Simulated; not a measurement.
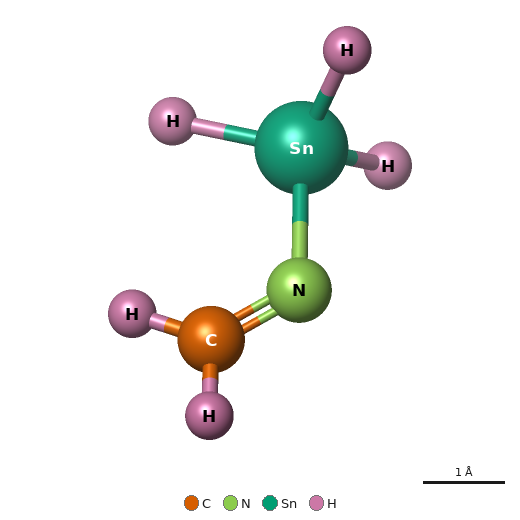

The picture shows the input geometry.

Input file:

```yaml
crystal:
  periodic: [false, false, false]
  atoms:
    - {symbol: C, position_ang: [-0.954916, 0.469524, -1.222867]}
    - {symbol: N, position_ang: [-1.044035, -0.016316, -0.066258]}
    - {symbol: Sn, position_ang: [0.675786, -0.402953, 0.992037]}
    - {symbol: H, position_ang: [-1.870310, 0.678675, -1.794087]}
    - {symbol: H, position_ang: [-0.016781, 0.718967, -1.748094]}
    - {symbol: H, position_ang: [0.601244, 0.520201, 2.421235]}
    - {symbol: H, position_ang: [2.017449, 0.044584, 0.021043]}
    - {symbol: H, position_ang: [0.683563, -2.069782, 1.341289]}
basis:
  gaussian: {orbitals: def2-SVP}
hamiltonian: {xc: {name: BLYP}}
md: {timestep: 0.5 fs, n_steps: 50, ensemble: nve, temperature: 700, initial_velocities: maxwell_boltzmann, seed: 180}
```

Command:

```sh
dft run in.yaml --threads 2 --pin off --events-out ev --progress --plain --max-ram 4352MiB
```

Output (its end):

```
mean field -8433.11338784 eV, -309.9112008336 hartree, gradient 1.9e-5 eV, S^2 0.000000; 1 other end points of the search recorded, 0 dependent functions left out
the calculation of the forces begins
reference -8433.11373034 eV, -309.9112134204 hartree; 20, 20 occupied and 59, 59 virtual orbitals, 911 factors
md step    50: t =    25.00 fs  T =   267.1 K  F+E_penalty+E_count = -8433.11338784 eV  E_kin = 0.207171 eV  conserved = -8432.90621706 eV  (27 SCF iters)
Total energy: -8433.11373034 eV, -309.9112134204 hartree
Atom 0 at    -0.961313     0.501627    -1.242547 Å, force    -0.438751     0.162769    -2.784645 eV/Å
Atom 1 at    -1.220883    -0.015220    -0.158463 Å, force     0.694395    -1.235029     4.303203 eV/Å
Atom 2 at     0.695078    -0.403522     1.006568 Å, force    -0.777590     0.362295     0.028639 eV/Å
Atom 3 at    -1.779336     0.574201    -1.950558 Å, force    -1.121932     0.514302    -0.785751 eV/Å
Atom 4 at    -0.031468     0.679292    -1.744182 Å, force     1.741643     0.626699    -0.329146 eV/Å
Atom 5 at     0.881191     0.433846     2.579583 Å, force    -0.158498    -0.210588    -0.572024 eV/Å
Atom 6 at     1.996461    -0.029432    -0.093875 Å, force     0.019039     0.084366     0.008661 eV/Å
Atom 7 at     0.609974    -2.095965     1.254953 Å, force     0.041693    -0.304815     0.131063 eV/Å
Dipole moment:     0.278698     0.080204    -0.104434 e Å
```

The run converged.

Time and hardware: the calculation behind this (8 atoms in its input) took 58 s (wall time) on 2 threads of Arm Neoverse V1. The host was shared, so the time is rough. The program was a development build.
